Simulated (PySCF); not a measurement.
**Geometry relaxation of BSF**

- system: BSF
- method: RKS PBE0-D4/def2-TZVP, density fitting (PySCF 2.14.0)

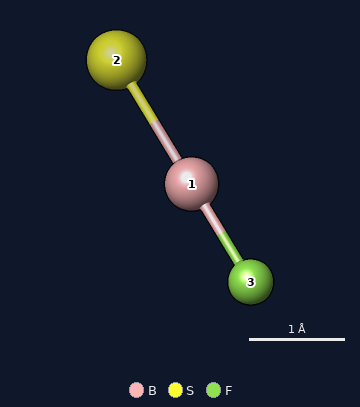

*The structure as given in the input (ball-and-stick view, seen at an oblique angle; atoms are numbered from 1 in the order of the input).*

Bond lengths as drawn: B–F 1.27 Å and B–S 1.61 Å.

**Input file**
```python
import json, numpy as np
from pyscf import gto, scf, dft, mp, cc
EV, BOHR = 27.211386245988, 0.529177210903
mol = gto.M(atom="""
B -1.298686 -0.176047 0.048510
S -0.622782 -1.284664 1.007942
F -1.838897 0.695780 -0.705853
""", basis="def2-tzvp", charge=0, spin=0, max_memory=7225, verbose=0)
def mean_field(mol, dm=None):
    mf = dft.RKS(mol, xc="pbe0").density_fit()
    mf.conv_tol = 1e-9; mf.grids.level = 4
    mf.kernel(dm0=dm)
    if not mf.converged: mf = mf.newton().run(mf.mo_coeff, mf.mo_occ)
    assert mf.converged
    return mf
def d4(mol):
    from pyscf.dispersion.dftd4 import DFTD4Dispersion
    real = gto.M(atom=[(mol.atom_pure_symbol(i), mol.atom_coord(i)) for i in range(3)], unit='B', charge=mol.charge, spin=None, basis='def2-svp', verbose=0)
    r = DFTD4Dispersion(real, xc="pbe0", atm=True).get_dispersion(grad=True); return r["energy"], r["gradient"]
def energy_and_gradient(mol, dm=None):
    mf = mean_field(mol, dm); e, g = d4(mol)
    return mf, (mf.e_tot + e) * EV, (mf.nuc_grad_method().kernel()[:3] + g) * EV / BOHR
out = {}
# rational-function steps on a BFGS-updated Hessian; the first Hessian (eV/A^2) comes from GFN2-xTB
H = np.load("h0.npy"); x = mol.atom_coords(unit="A").ravel(); dm = old = None; trust = 0.2; steps = []
for it in range(90):
    mol.set_geom_(x.reshape(-1, 3), unit="A"); mf, e, g = energy_and_gradient(mol, dm); g = g.ravel(); dm = mf.make_rdm1()
    print(f"relax step {it + 1}: E = {e:.6f} eV, largest force component {abs(g).max():.4f} eV/A", flush=True); steps.append([e, x.reshape(-1, 3).tolist(), (-g).reshape(-1, 3).tolist()])
    if abs(g).max() < 0.008: out['converged'] = True; break
    if old is not None:
        s, z = x - old[0], g - old[1]
        if s @ z > 1e-8: H = H + np.outer(z, z) / (s @ z) - np.outer(H @ s, H @ s) / (s @ H @ s)
        trust = max(0.03, trust / 2) if e > old[2] + 1e-4 else min(0.35, trust * 1.3)
    w, V = np.linalg.eigh(H); w = np.maximum(abs(w), 0.08); f = V.T @ g; M = np.diag(np.append(w, 0.0)); M[-1, :-1] = M[:-1, -1] = f
    dx = V @ (-f / (w - np.linalg.eigvalsh(M)[0])); big = np.linalg.norm(dx.reshape(-1, 3), axis=1).max(); dx *= min(1, trust / big)
    old = (x, g, e); x = x + dx
out.update(energy=e, forces=steps[-1][2], positions=steps[-1][1], steps=steps)
out['s2'] = mf.spin_square()[0]; out['nelec'] = mol.nelec
print(f"Total energy {out['energy']:.6f} eV, <S^2> {out['s2']:.4f}")
json.dump(out, open("out.json", "w"), default=float)
```

Command:
```bash
OMP_NUM_THREADS=4 python run.py
```

**What the program printed**
```
relax step 1: E = -14224.818781 eV, largest force component 0.3203 eV/A
relax step 2: E = -14224.819341 eV, largest force component 0.0580 eV/A
relax step 3: E = -14224.819110 eV, largest force component 0.1786 eV/A
relax step 4: E = -14224.819939 eV, largest force component 0.0376 eV/A
relax step 5: E = -14224.819951 eV, largest force component 0.0060 eV/A
```

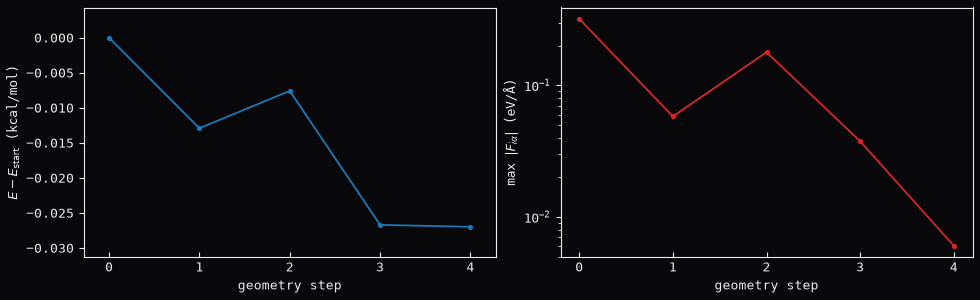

*Progress of the relaxation, step by step (the first geometry is step 0 here and step 1 in the log).*

Over 4 geometry steps the energy falls by 0.03 kcal/mol. Largest force component: 0.32 eV/Å at the start, 0.006 eV/Å at the end. No atom moves by more than 0.005 Å after the best rigid fit. Distances before and after: B1–S2 1.614 → 1.609 Å, B1–F3 1.273 → 1.278 Å. (Atoms are counted from 1 in the order of the input.)

```
Total energy -14224.819951 eV, <S^2> 0.0000
```

**Trajectory as extended XYZ (Å, eV, eV/Å), 5 frames, from step=1 to step=5**
```
3
Properties=species:S:1:pos:R:3:forces:R:3 step=1 energy=-14224.81878
B    -1.2987   -0.1760    0.0485    0.1691  -0.3203   0.2776
S    -0.6228   -1.2847    1.0079   -0.0807   0.1523  -0.1323
F    -1.8389    0.6958   -0.7059   -0.0886   0.1676  -0.1464
3
Properties=species:S:1:pos:R:3:forces:R:3 step=2 energy=-14224.81934
B    -1.3068   -0.1828    0.0491    0.0580   0.0499  -0.0527
S    -0.6510   -1.2923    1.0133   -0.0395   0.0021   0.0020
F    -1.8045    0.7050   -0.7253   -0.0188  -0.0519   0.0504
3
Properties=species:S:1:pos:R:3:forces:R:3 step=3 energy=-14224.81911
B    -1.2944   -0.1811    0.0418   -0.1786   0.1559  -0.1232
S    -0.6102   -1.2798    0.9931    0.0831  -0.0773   0.0615
F    -1.8608    0.6888   -0.7078    0.0954  -0.0789   0.0605
3
Properties=species:S:1:pos:R:3:forces:R:3 step=4 energy=-14224.81994
B    -1.3015   -0.1809    0.0427    0.0199  -0.0376   0.0259
S    -0.6291   -1.2846    1.0019   -0.0035   0.0078  -0.0041
F    -1.8354    0.6936   -0.7195   -0.0166   0.0293  -0.0228
3
Properties=species:S:1:pos:R:3:forces:R:3 step=5 energy=-14224.81995
B    -1.3025   -0.1843    0.0379    0.0025   0.0060   0.0059
S    -0.6310   -1.2887    0.9966   -0.0007  -0.0036  -0.0021
F    -1.8349    0.6945   -0.7216   -0.0020  -0.0028  -0.0048
```

**Results in brief**

| quantity | value |
| --- | --- |
| outcome | converged |
| total energy | −14224.8200 eV |
| largest force (length of the vector) at the end | 0.009 eV/Å |
| hardware | 4 threads of Oxide Virtual Turin-like, 27 GiB of memory available, shared host |
| wall time | 10 s (CPU time 37 s) |
| peak memory | 0.96 GiB |
